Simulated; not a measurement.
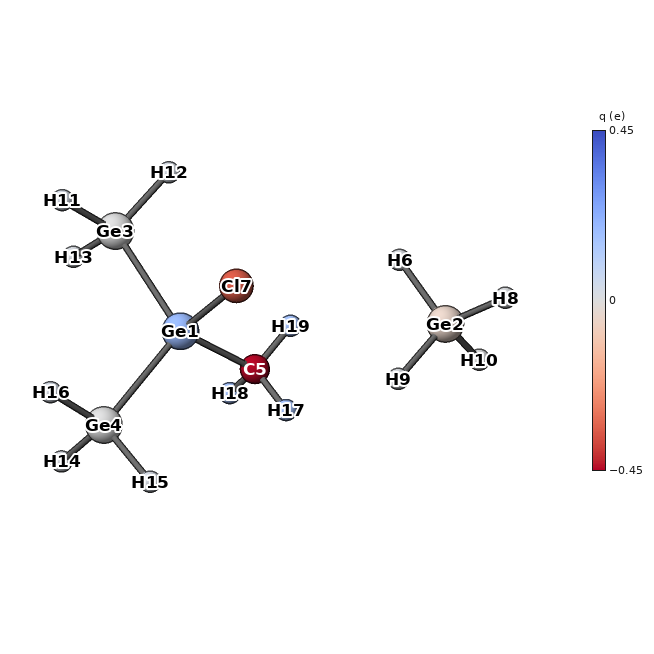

Atoms are coloured by their Mulliken charges. The computed structure is the end point of a PBE0-D4/def2-TZVP optimisation. No frequency run is at hand to confirm it as a minimum. Level of theory: RKS PBE0-D4/def2-TZVP.

Question: Which atom carries the highest charge (most positive or least negative)?

Answer: Ge1 (0.19 e).

Question: And the lowest?

Answer: C5 (−0.44 e).

Give the Mulliken charges atom by atom.

```tsv
atom	value (e)
Ge1	0.19
Ge2	−0.04
Ge3	0.00
Ge4	0.00
C5	−0.44
H6	0.01
Cl7	−0.34
H8	0.01
H9	0.01
H10	0.00
H11	0.03
H12	0.02
H13	0.02
H14	0.02
H15	0.02
H16	0.03
H17	0.16
H18	0.16
H19	0.16
```

Mulliken values depend strongly on the basis set and can even reverse the polarity of a bond.

Run time: the PBE0-D4/def2-TZVP run behind this (19 atoms in its input) took 2.1 min (wall time) on one NVIDIA H100 GPU, with 5 threads of AMD EPYC 7R13. The host and GPU were shared, and the program was a development build.
